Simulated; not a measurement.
# Y3SbAs4: what a guessed cell relaxes into, part 3 of 3

The task: take a trial cell of Y3SbAs4 to zero force and stress.

DFT PBE, scalar-relativistic, plane waves, PAW. Earlier steps stand in the parts before.

**4. Full relaxation**

The end of the coarse run is made exact in the group found at a tolerance of 0.06 Å and reduced to its primitive cell.

Contents of input.yaml:

```yaml
crystal:
  lattice:
    - [-5.4388568367, 5.4388568367, 3.0131725243]
    - [5.4388568367, -5.4388568367, 3.0131725243]
    - [5.4388568367, 5.4388568367, -3.0131725243]
  atoms:
    - { symbol: "Y", position: [0.5, 0.0, 0.5] }
    - { symbol: "Y", position: [0.0, 0.5, 0.5] }
    - { symbol: "Y", position: [0.0, 0.0, 0.0] }
    - { symbol: Sb, position: [0.5, 0.5, 0.0] }
    - { symbol: As, position: [0.0, 0.2536281705, 0.2536281705] }
    - { symbol: As, position: [0.0, 0.7463718295, 0.7463718295] }
    - { symbol: As, position: [0.2536281705, 0.0, 0.2536281705] }
    - { symbol: As, position: [0.7463718295, 0.0, 0.7463718295] }
basis:
  ecutwfc: 420
kpoints:
  mp_grid: { grid: [8, 8, 8] }
hamiltonian:
  xc: pbe
scf:
  occupations: { method: gaussian, width: 0.1 }
output:
  forces: true
  stress: true
  eigenvalues: true
  write_density: true
  write_potential: true
  elf: true
  volumetric_format: npy
relax:
  adjacent_minimum: "off"
  f_tol: 0.01
  max_steps: 80
  cell: { stress_tol: 0.05 }
```

Launch:

```bash
$ dft run input.yaml --threads 1 --pin off --max-ram 2560MiB --backend cpu --events-out ev --progress --plain --runs-dir out
```

Log:

```text
Warning: RAYON_NUM_THREADS=1 ignored (pool sized by the plan → 1); use --threads N
Engine: dft, x86_64-unknown-linux-gnu
Pseudopotentials: kind: paw
Pseudopotential: Y, paw, valence charge 11, recommended cutoff 420 eV (normal), Y.paw
Pseudopotential: Sb, paw, valence charge 15, recommended cutoff 420 eV (normal), Sb.paw
Pseudopotential: As, paw, valence charge 15, recommended cutoff 420 eV (normal), As.paw
Functional definition: PBE
  parameter kappa = 0.804
  parameter beta = 0.06672455060314922
  exchange = pbe_x(kappa = kappa, mu = beta*pi^2/3)
  correlation = pbe_c(beta = beta)
Crystal: 8 atoms, lattice volume = 356.533 Å³
Basis set: ecut = 420 eV, 6983 PW (Γ), exchange–correlation on 120×120×120 points (8 copies of the dense FFT grid, shifted against one another)
Bands: 65, of which v1, the nominal top of the filled ones, is band 54 counted from 1 (53 counted from 0)
Symmetry: 16 space group operations
Space group: I4/mmm (ITA 139), of the structure as read, at distance tolerance 7.1e-5 Å
k-points: 59 of 512
Non-local potential: Y, projectors of the file, l = 0: 3, l = 1: 2, l = 2: 2, l = 3: 1
Non-local potential: Sb, projectors of the file, l = 0: 2, l = 1: 2, l = 2: 2, l = 3: 2
Non-local potential: As, projectors of the file, l = 0: 2, l = 1: 2, l = 2: 3, l = 3: 1
PAW form: soft (Blöchl's): semilocal exchange-correlation on the pseudo side does not see the compensation charge
PAW one-centre angular grid: Y, 590 points (default); XC on 64 Gauss nodes
PAW one-centre angular grid: Sb, 590 points (default); XC on 64 Gauss nodes
PAW one-centre angular grid: As, 590 points (default); XC on 64 Gauss nodes
Initial density: superposition of atomic densities (neutral atoms: chi_scale 0, normalization atom), corrected by the library's trained network
Initial wavefunctions: pseudopotential atomic-orbital guess
Functional: x = pbe(κ = 0.804, μ = 0.2195149727645171), c = pbe(β = 0.06672455060314922)
SCF iter   1: F=—  HF=-37451.221042 eV  |F-HF|=—  |Δ(HF+E_count)|=         —  Δρ=3.91e-3  dr2=1.39e-1  ethr=1.77e-3  ⟨swp⟩=6.3  Hψ=13349  notcnv=0
preconditioner: auto → LDOS  [metal: Δε(μ)=0.008 eV  Ē_g=5.285 eV  σ=0.100 eV  W_gap=0.04  n_scr=54 (ndim 8)  ℏωp=11.5 eV  f_vac=0.220  D(μ)=15.42/eV (n_scr^D=142)  β→1.0]
SCF iter   2: F=—  HF=-37451.211017 eV  |F-HF|=—  |Δ(HF+E_count)|=   1.00e-2  Δρ=1.30e-3  dr2=9.14e-3  ethr=1.29e-4  ⟨swp⟩=1.7  Hψ=4582  notcnv=0  defer=1
SCF iter   3: F=—  HF=-37451.212048 eV  |F-HF|=—  |Δ(HF+E_count)|=   1.03e-3  Δρ=4.83e-4  dr2=1.80e-3  ethr=8.46e-6  ⟨swp⟩=2.1  Hψ=6852  notcnv=0  defer=1
SCF iter   4: F=—  HF=-37451.211991 eV  |F-HF|=—  |Δ(HF+E_count)|=   5.71e-5  Δρ=1.40e-4  dr2=3.45e-4  ethr=1.66e-6  ⟨swp⟩=2.0  Hψ=4614  notcnv=0  defer=1
SCF iter   5: F=—  HF=-37451.211985 eV  |F-HF|=—  |Δ(HF+E_count)|=   6.30e-6  Δρ=5.54e-5  dr2=3.76e-5  ethr=3.20e-7  ⟨swp⟩=2.0  Hψ=4392  notcnv=0  defer=1
SCF iter   6: F=—  HF=-37451.212127 eV  |F-HF|=—  |Δ(HF+E_count)|=   1.42e-4  Δρ=1.70e-5  dr2=3.72e-6  ethr=3.49e-8  ⟨swp⟩=2.0  Hψ=4705  notcnv=0  defer=1
SCF iter   7: F=—  HF=-37451.212127 eV  |F-HF|=—  |Δ(HF+E_count)|=   1.82e-7  Δρ=4.38e-6  dr2=1.43e-7  ethr=3.44e-9  ⟨swp⟩=2.7  Hψ=6138  notcnv=0  defer=1
SCF iter   8: F=-37451.212127 eV  HF=-37451.212127 eV  |F-HF|=5.72e-9  |Δ(HF+E_count)|=   5.57e-8  Δρ=1.55e-6  dr2=1.42e-8  ethr=9.26e-11  ⟨swp⟩=14.1  Hψ=25149  notcnv=0
SCF 1 converged in 8 iterations: F = -37451.212127 eV  dr2 = 1.42e-8
relax step   1: F+E_penalty+E_count = -37451.21212693 eV  Δ(F+E_penalty+E_count) = +0.000e0 eV  max|allowed force component| = 2.502e-3 eV/Å  Δτ_max = 0.0000 Å  P = -0.061 GPa  Ω = 356.533 Å³  (8 SCF iters, dr2 threshold 1.00e-7 eV, accepted)
Crystal: 8 atoms, lattice volume = 355.481 Å³
Basis set: ecut = 420 eV, 6975 PW (Γ), exchange–correlation on 120×120×120 points (8 copies of the dense FFT grid, shifted against one another)
Initial density: handed on by an earlier stage of this run
Initial wavefunctions: those handed on with the density
iter 1 solved again at ethr=2.37e-6 eV; its pass at ethr=3.10e-3 eV (dr2=2.56e-3 eV) is discarded
SCF iter   1: F=—  HF=-37451.212602 eV  |F-HF|=—  |Δ(HF+E_count)|=         —  Δρ=3.84e-4  dr2=2.70e-3  ethr=2.37e-6  ⟨swp⟩=2.2  Hψ=15473  notcnv=0
preconditioner: auto → LDOS  [metal: Δε(μ)=0.001 eV  Ē_g=5.304 eV  σ=0.100 eV  W_gap=0.00  n_scr=54 (ndim 8)  ℏωp=11.5 eV  f_vac=0.219  D(μ)=15.57/eV (n_scr^D=142)  β→1.0]
SCF iter   2: F=—  HF=-37451.212333 eV  |F-HF|=—  |Δ(HF+E_count)|=   2.69e-4  Δρ=1.47e-4  dr2=3.60e-4  ethr=2.37e-6  ⟨swp⟩=1.8  Hψ=4034  notcnv=0
SCF iter   3: F=—  HF=-37451.212319 eV  |F-HF|=—  |Δ(HF+E_count)|=   1.37e-5  Δρ=6.11e-5  dr2=5.26e-5  ethr=3.33e-7  ⟨swp⟩=1.5  Hψ=3926  notcnv=0
SCF iter   4: F=—  HF=-37451.212309 eV  |F-HF|=—  |Δ(HF+E_count)|=   9.78e-6  Δρ=1.27e-5  dr2=2.11e-6  ethr=4.87e-8  ⟨swp⟩=2.0  Hψ=4468  notcnv=0
SCF iter   5: F=—  HF=-37451.212461 eV  |F-HF|=—  |Δ(HF+E_count)|=   1.51e-4  Δρ=3.40e-6  dr2=6.30e-8  ethr=1.95e-9  ⟨swp⟩=2.7  Hψ=7103  notcnv=0
SCF iter   6: F=—  HF=-37451.212461 eV  |F-HF|=—  |Δ(HF+E_count)|=   7.19e-9  Δρ=1.78e-6  dr2=3.48e-8  ethr=2.73e-11  ⟨swp⟩=9.5  Hψ=25040  notcnv=0
SCF iter   7: F=-37451.212461 eV  HF=-37451.212461 eV  |F-HF|=1.75e-10  |Δ(HF+E_count)|=   1.54e-9  Δρ=5.57e-7  dr2=1.75e-9  ethr=2.73e-11  ⟨swp⟩=7.8  Hψ=20785  notcnv=0
SCF 2 converged in 7 iterations: F = -37451.212461 eV  dr2 = 1.75e-9
relax step   2: F+E_penalty+E_count = -37451.21246071 eV  Δ(F+E_penalty+E_count) = -3.338e-4 eV  max|allowed force component| = 2.019e-3 eV/Å  Δτ_max = 0.0002 Å  P = +0.005 GPa  Ω = 355.481 Å³  energy of the carried Pulay correction = +5.370e-5 eV  (7 SCF iters, dr2 threshold 2.94e-8 eV, accepted)
Initial wavefunctions: pseudopotential atomic-orbital guess (no wavefunctions were taken with the density)
iter 1 solved again at ethr=1.78e-7 eV; its pass at ethr=3.10e-3 eV (dr2=1.92e-4 eV) is discarded
SCF iter   1: F=—  HF=-37451.212262 eV  |F-HF|=—  |Δ(HF+E_count)|=         —  Δρ=1.64e-6  dr2=3.74e-9  ethr=1.78e-7  ⟨swp⟩=3.9  Hψ=22848  notcnv=0
eigensolver tolerance schedule: the retry pair's looser diagonalisation over-reported the residual by 51306.06 of it (diagonalisation noise at an unbounded share of the residual, at the tolerance the schedule requests for it); recorded, not acted on — ethr = c·dr2/N_el stays at c = 1.0e-1
preconditioner: auto → LDOS  [metal: Δε(μ)=0.000 eV  Ē_g=5.308 eV  σ=0.100 eV  W_gap=0.00  n_scr=54 (ndim 8)  ℏωp=11.5 eV  f_vac=0.219  D(μ)=15.59/eV (n_scr^D=142)  β→1.0]
SCF iter   2: F=—  HF=-37451.212409 eV  |F-HF|=—  |Δ(HF+E_count)|=   1.47e-4  Δρ=8.15e-7  dr2=2.18e-9  ethr=3.46e-12  ⟨swp⟩=4.0  Hψ=11271  notcnv=0
SCF iter   3: F=—  HF=-37451.212409 eV  |F-HF|=—  |Δ(HF+E_count)|=   1.02e-9  Δρ=3.02e-7  dr2=3.03e-10  ethr=2.02e-12  ⟨swp⟩=2.0  Hψ=6866  notcnv=0
SCF iter   4: F=-37451.212409 eV  HF=-37451.212409 eV  |F-HF|=2.91e-11  |Δ(HF+E_count)|=  4.37e-11  Δρ=8.77e-8  dr2=7.32e-11  ethr=1.00e-12  ⟨swp⟩=6.6  Hψ=19969  notcnv=0
SCF 3 converged in 4 iterations: F = -37451.212409 eV  dr2 = 7.32e-11
relax step   3: F+E_penalty+E_count = -37451.21240906 eV  Δ(F+E_penalty+E_count) = +5.165e-5 eV  max|allowed force component| = 2.017e-3 eV/Å  Δτ_max = 0.0000 Å  P = +0.005 GPa  Ω = 355.481 Å³  stress off target by 1.20e-2 GPa  SCF on the basis re-selected at this cell (its energy is not comparable with the rows above)  (4 SCF iters)
basis re-selected at this cell: Δ(F+E_penalty+E_count) = +5.165e-5 eV, ΔP = -0.000 GPa vs the last step (what re-selecting the basis moved, of the pressure what is left beyond the Pulay correction that the steps carried, after the strain that the cell walked since its last selection, with what the two solves' SCF thresholds leave and, on support functions, any second-order correction that the steps lacked; it is no measure of the basis error at this ecutwfc). This SCF's stress stands 1.20e-2 GPa from its target on what of the cell is left free (relax.cell.stress_tol is 5.00e-2 GPa) and its largest allowed force component is 2.02e-3 eV/Å (relax.f_tol is 1.00e-2 eV/Å): within both
SCF converged after 4 iterations
Free energy (F): -37451.212409 eV
Harris-Foulkes:  -37451.212409 eV  (|F-HF|=2.91e-11)
Internal energy: -37451.134477 eV  (E = F + TS)
E sigma→0 (E₀):  -37451.173443 eV
Entropy (-TS):   -0.077932 eV (-9.741 meV/atom)
Fermi energy:    3.539684 eV
--- Per-component energies (eV) ---
  E_band       = -2068.695558
  E_kinetic    = 1529.750446
  E_local      = -14951.937680  (includes V_loc(G=0)·N_el)
  E_nonlocal   = -2172.304379
  E_hartree    = 7123.641817
  E_xc         = -968.251122
  E_vxc        = -1000.408328  (∫ρ·V_xc dr)
  E_paw        = -20389.207110  (= ΣΔE_a)
  E_vpaw       = 278.919815  (= ΣTr[D̂ρ^β])
  E_aug_tail   = 0.000038  (compensation charges beyond the density's cutoff)
  E_ewald      = -7622.826488
  E_smearing   = -0.077932  (= −TS)
  E_closure    = -0.000000  (closes the sum)
  Σ components = -37451.212409   (vs F -37451.212409, Δ=0.00e0)
--- Forces (eV/Å), atoms counted from 1 ---
  atom   1  Y      0.00000000    -0.00000000     0.00000000
  atom   2  Y      0.00000000     0.00000000     0.00000000
  atom   3  Y     -0.00000000    -0.00000000     0.00000000
  atom   4  Sb    -0.00000000     0.00000000    -0.00000000
  atom   5  As    -0.00201682     0.00000000     0.00000000
  atom   6  As     0.00201682    -0.00000000    -0.00000000
  atom   7  As    -0.00000000    -0.00201682     0.00000000
  atom   8  As     0.00000000     0.00201682     0.00000000
  max |Σ_I F_I| component: 8.67e-19 eV/Å
--- Stress (GPa, compression-positive) ---
        0.011999       0.000000      -0.000000
        0.000000       0.011999       0.000000
        0.000000      -0.000000      -0.009827
  P = ⅓ Tr σ = 0.0047 GPa (0.047 kbar)
--- Band table (eV; the first three rows and the last of 59) ---
  k-point 0: bands = ["-39.0630", "-38.9000", "-37.9427", "-31.2821", "-31.2820", "-31.2820", "-31.2818", "-31.2817", "-31.2817", "-31.2817", "-31.2816", "-31.1786", "-31.1779", "-31.1779", "-31.1772", "-31.1654", "-31.1653", "-31.1653", "-31.1652", "-31.1520", "-31.1520", "-31.1488", "-31.1477", "-25.2588", "-25.2572", "-25.0800", "-25.0800", "-25.0480", "-19.7628", "-19.1633", "-19.1633", "-18.8755", "-18.8755", "-18.4472", "-18.0871", "-18.0468", "-18.0468", "-6.3205", "-5.8107", "-5.5484", "-5.5484", "-4.8397", "0.6541", "1.6442", "1.7238", "2.1561", "2.1561", "2.2690", "2.4524", "2.4524", "2.7650", "3.0392", "3.4274", "3.4274", "4.0301", "4.2682", "4.2682", "4.4521", "4.7624", "4.7624", "5.4739", "5.5042", "5.8114", "7.4528", "7.4528"]
  k-point 1: bands = ["-39.0630", "-38.9000", "-37.9427", "-31.2821", "-31.2820", "-31.2820", "-31.2818", "-31.2817", "-31.2817", "-31.2817", "-31.2816", "-31.1786", "-31.1779", "-31.1779", "-31.1772", "-31.1654", "-31.1653", "-31.1653", "-31.1652", "-31.1519", "-31.1518", "-31.1489", "-31.1479", "-25.2588", "-25.2572", "-25.0800", "-25.0799", "-25.0480", "-19.7628", "-19.1633", "-19.1633", "-18.8755", "-18.8755", "-18.4472", "-18.0871", "-18.0468", "-18.0468", "-6.2970", "-5.8068", "-5.5865", "-5.5532", "-4.8337", "0.7264", "1.6702", "1.7626", "2.0471", "2.1773", "2.3969", "2.4179", "2.4552", "2.7573", "2.9819", "3.4069", "3.4398", "3.9826", "4.0638", "4.2106", "4.2266", "4.8563", "5.0050", "5.5170", "5.6688", "5.8351", "7.2935", "7.4024"]
  k-point 2: bands = ["-39.0630", "-38.9000", "-37.9427", "-31.2821", "-31.2820", "-31.2820", "-31.2818", "-31.2817", "-31.2817", "-31.2816", "-31.2816", "-31.1786", "-31.1779", "-31.1779", "-31.1772", "-31.1654", "-31.1653", "-31.1653", "-31.1652", "-31.1516", "-31.1514", "-31.1492", "-31.1483", "-25.2588", "-25.2572", "-25.0799", "-25.0799", "-25.0480", "-19.7628", "-19.1633", "-19.1633", "-18.8755", "-18.8755", "-18.4472", "-18.0871", "-18.0469", "-18.0469", "-6.2287", "-5.7968", "-5.6880", "-5.5655", "-4.8210", "0.9265", "1.7359", "1.8816", "1.9374", "2.2395", "2.2414", "2.4668", "2.6461", "2.7315", "2.8427", "3.3093", "3.4723", "3.7024", "3.8266", "3.8711", "4.1660", "5.1015", "5.3386", "5.6240", "5.8956", "5.9977", "6.9307", "7.2643"]
  k-point 58: bands = ["-39.0630", "-38.9000", "-37.9427", "-31.2822", "-31.2820", "-31.2820", "-31.2818", "-31.2818", "-31.2817", "-31.2817", "-31.2815", "-31.1785", "-31.1779", "-31.1779", "-31.1772", "-31.1655", "-31.1653", "-31.1653", "-31.1652", "-31.1520", "-31.1520", "-31.1488", "-31.1477", "-25.2588", "-25.2572", "-25.0799", "-25.0799", "-25.0480", "-19.7628", "-19.1633", "-19.1633", "-18.8755", "-18.8755", "-18.4472", "-18.0871", "-18.0468", "-18.0468", "-6.1861", "-5.9549", "-5.5608", "-5.5608", "-4.8359", "1.0967", "1.1442", "2.0076", "2.2060", "2.2060", "2.4333", "2.5609", "2.5609", "2.8219", "3.0099", "3.3802", "3.3802", "3.8119", "3.8702", "3.8934", "3.8934", "4.7223", "4.7223", "5.6797", "5.7251", "6.2020", "7.3126", "7.4627"]
--- Relaxed structure (2 steps of the walk, 2 accepted, 1 SCFs on fresh bases) ---
  F+E_penalty+E_count = -37451.21240906 eV   max|allowed force component| = 2.017e-3 eV/Å   (the final SCF, on the basis selected at the relaxed cell)
  cell:  # Å, volume = 355.4810 Å³
    - [-5.435985314204668, 5.435985314204668, 3.007460249930648]
    - [5.435985314204668, -5.435985314204668, 3.007460249930648]
    - [5.435985314204668, 5.435985314204668, -3.007460249930648]
  atoms:
    - { symbol: Y, position: [0.5, 6.568856763956031e-36, 0.5] }
    - { symbol: Y, position: [-1.858386287383543e-37, 0.5, 0.5] }
    - { symbol: Y, position: [2.974653576167929e-38, 6.600066244099433e-36, 6.570319708337753e-36] }
    - { symbol: Sb, position: [0.49999999999999994, 0.49999999999999994, 7.620387744795269e-36] }
    - { symbol: As, position: [1.8165039217235975e-37, 0.25364435696430027, 0.25364435696430027] }
    - { symbol: As, position: [-1.4456817309890608e-36, 0.7463556430356997, 0.7463556430356997] }
    - { symbol: As, position: [0.25364435696430027, -1.2753383025421223e-35, 0.25364435696430027] }
    - { symbol: As, position: [0.7463556430356997, -1.3349586141320526e-35, 0.7463556430356997] }
```

Wall time 1.7 min (1 thread of AMD EPYC 9R45 (Zen 5), shared host); peak memory 1.3 GiB.

Relaxation path:

| step | E - E(step 1) (eV/cell) | largest force component (eV/Å) | pressure (GPa) | volume (Å³) |
| --- | --- | --- | --- | --- |
| 1 | 0.0000 | 0.0025 | -0.06 | 356.53 |
| 2 | -0.0003 | 0.0020 | 0.00 | 355.48 |
| 3 | -0.0003 | 0.0020 | 0.00 | 355.48 |

Step 1 is the start. Step 3 repeats the geometry before it on a plane-wave basis chosen anew for that cell, so its energy need not be comparable with the rows above.

Lengths and angles in the start's conventional setting:

|  | before | after | change |
| --- | --- | --- | --- |
| a (Å) | 10.878 | 10.872 | -0.1 % |
| b (Å) | 10.878 | 10.872 | -0.1 % |
| c (Å) | 6.026 | 6.015 | -0.2 % |
| volume (Å³/atom) | 44.57 | 44.44 | -0.3 % |
| shortest distance (Å) | 2.680 | 2.678 | -0.1 % |
| space group (0.01 Å) | I4/mmm | I4/mmm | same |

Forces and stress were held to the start's 16 operations: a distortion of lower symmetry was not tested.

The maps below are laid out on this run's own conventional cell (a, b, c = 10.872, 10.872, 6.015 Å).

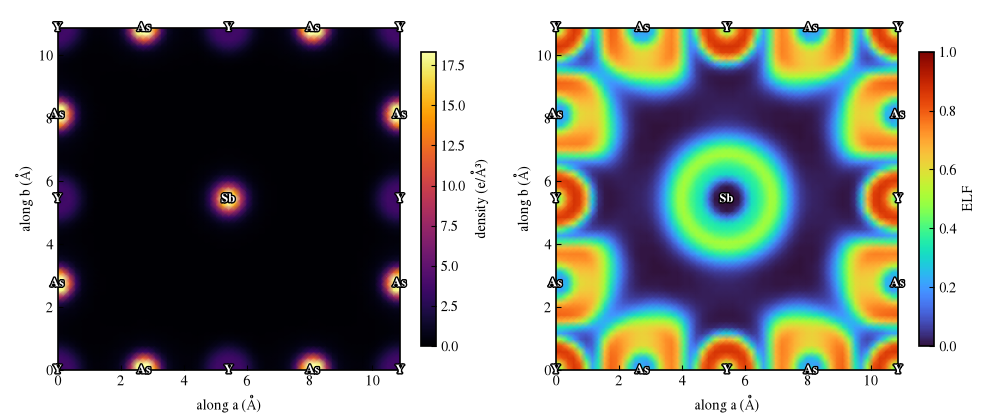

Density (left) and ELF (right) in a lattice plane of the grid's cell (edges 10.87 and 10.87 Å, at 0.000 of the third edge), which holds Y and Sb and As. Only atoms in the plane are labelled; the density scale stops at 18.34 e/Å³. Both are smooth fields of the valence electrons: close to the nuclei they are not physical.

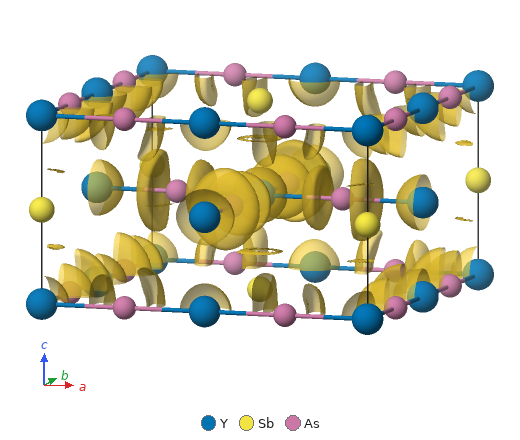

Surface of ELF = 0.70, drawn in one cell.

Outside the cores ELF peaks at 0.79 on the As–Y line, 1.0 Å from As; 0.76 beside As, off the lines to its neighbours, 1.2 Å from As; 0.71 beside Sb, off the lines to its neighbours, 1.4 Å from Sb.

**5. Outcome**

The summary covers parts 1 to 3. Changes of volume or cell count from the first structure of part 1.

| quantity | value |
| --- | --- |
| symmetry at the end (tolerance 0.05 Å) | space group I4/mmm (No. 139) |
| conventional cell | a = 10.872 Å, b = 10.872 Å, c = 6.015 Å, α = 90.00°, β = 90.00°, γ = 90.00° |
| volume | 44.44 Å³/atom |
| energy over the elements | +0.48 eV/atom |
| gap on the mesh | none (metal) |

What this shows: The space group I4/mmm (No. 139) is kept, and the volume per atom grows by 46.7 % from the first guess. The formation energy is positive, so the separate elements lie lower. No finished test with a distortion of lower symmetry is shown, so the end may be a saddle point. Spin-orbit coupling is left out for Sb.
